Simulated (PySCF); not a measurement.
C$_{5}$H$_{8}$ (SMILES C#CCCC)

The calculation's input:

```
{"job": {"xc": "PBE0", "basis": "pcSseg-1", "solvent": "chloroform", "kind": "nmr", "pop": true}, "charge": 0, "multiplicity": 1}
C      2.485064    -0.148248    -0.588729
C      1.351061    -0.529807    -0.578688
C     -0.031601    -0.962752    -0.569167
C     -0.987472     0.206315    -0.303613
C     -0.800382     0.782454     1.094015
H      3.482906     0.174775    -0.598762
H     -0.158557    -1.726183     0.204418
H     -0.262216    -1.416184    -1.538013
H     -2.015384    -0.145105    -0.421868
H     -0.810775     0.987494    -1.046336
H     -1.463124     1.630791     1.249101
H      0.226532     1.115073     1.229016
H     -1.020440     0.031862     1.850898
```

Launched as:

```sh
OMP_NUM_THREADS=1 python ens_run.py task.json out
```

Geometry: GFN2-xTB.

Level of theory: PBE0/pcSseg-1, SCF density, in a chloroform solvent model, non-relativistic in PySCF 2.14.0.

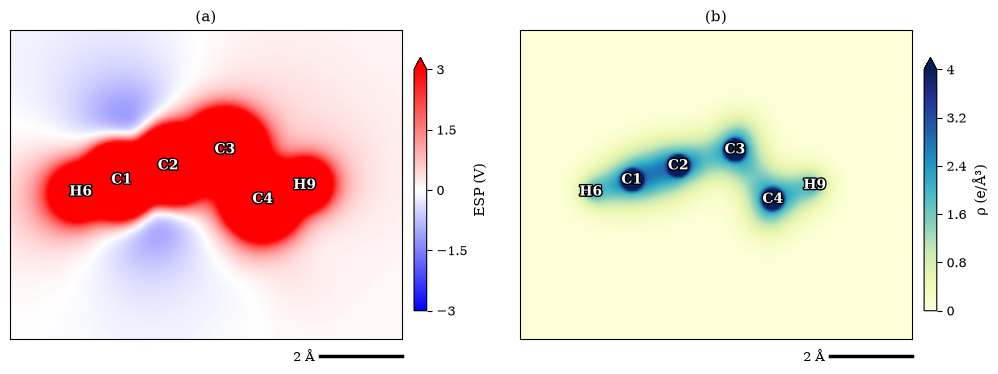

Figure 1. (a) electrostatic potential; (b) electron density on the plane of atoms C2, C3 and C4.

Describe what can be read from this map.

The plane passes through C and H nuclei.
C–C (1.20 Å): ρ is about 2.8 e/Å³ halfway.
C–H (1.05 Å): ρ is about 2.1 e/Å³ halfway.
In this plane, outside the dense part of the molecule, the potential is most negative (−1.2 V) near C1.

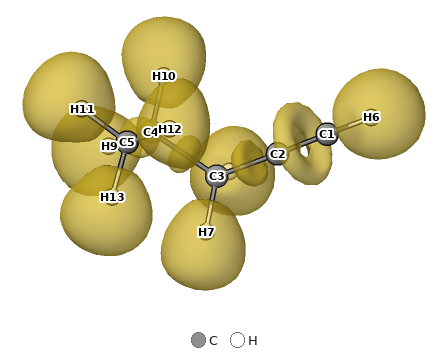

Figure 2. Isosurface of the ELF at 0.85 (yellow), seen from one side. Core shells and regions of very low density are left out.

Where are the electrons localised?

At this value the surface marks out four regions between bonded C–C atoms (shared pairs) and eight regions around hydrogen nuclei. Along the contacts the grid gives the following. C–C (1.20 Å): the ELF peaks at about 0.85 between the atoms (a multiple bond). C–H (1.05 Å): the ELF climbs to about 1 towards the hydrogen, as it does in any bond to H (a covalent bond by its length).

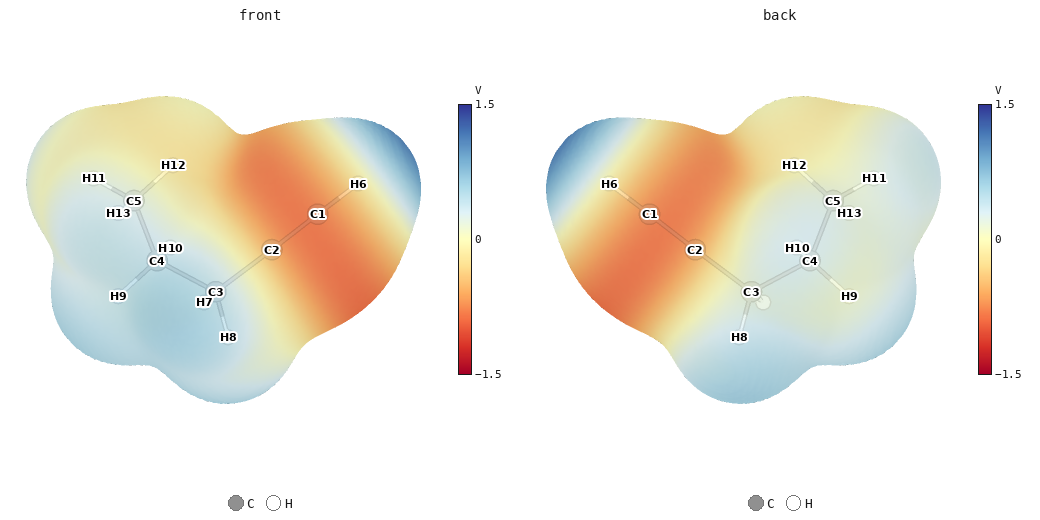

Figure 3. The electrostatic potential painted on the density surface at 0.001 e/bohr³, seen from the front and from behind; the colour scale runs from red (negative) to blue (positive).

Where is the surface potential most negative and most positive?

The most negative region (about −0.9 V, or −21 kcal/mol for a unit charge) lies over C1 and C2, the most positive (about +1.1 V, or +25 kcal/mol for a unit charge) over H6.

What dipole moment does the calculation give?

Its dipole moment is 0.99 D.

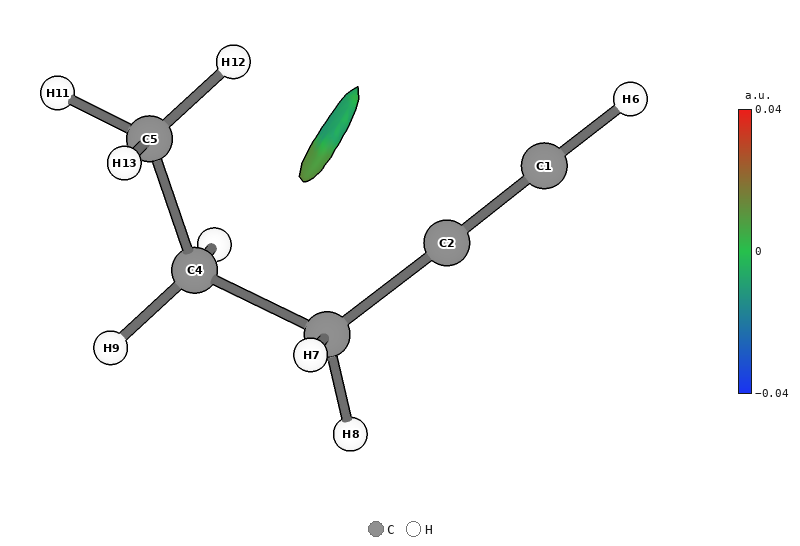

Figure 4. Non-covalent interaction (NCI) plot: the surface where the reduced density gradient is 0.6, for densities under 0.05 a.u., coloured by sign(λ₂)ρ; seen across its widest extent.

Identify the weak interactions.

Between H12 and C5 on one side and C2 and C3 on the other: a weak contact, attractive (blue-green) on one side and crowded (olive to red) on the other.

Cost: the PBE0/pcSseg-1 NMR shielding run behind this (13 atoms in its input) needed 12 s (wall time) on one thread of Arm Neoverse V2, with a peak memory of 0.63 GiB. The host was shared with other jobs.
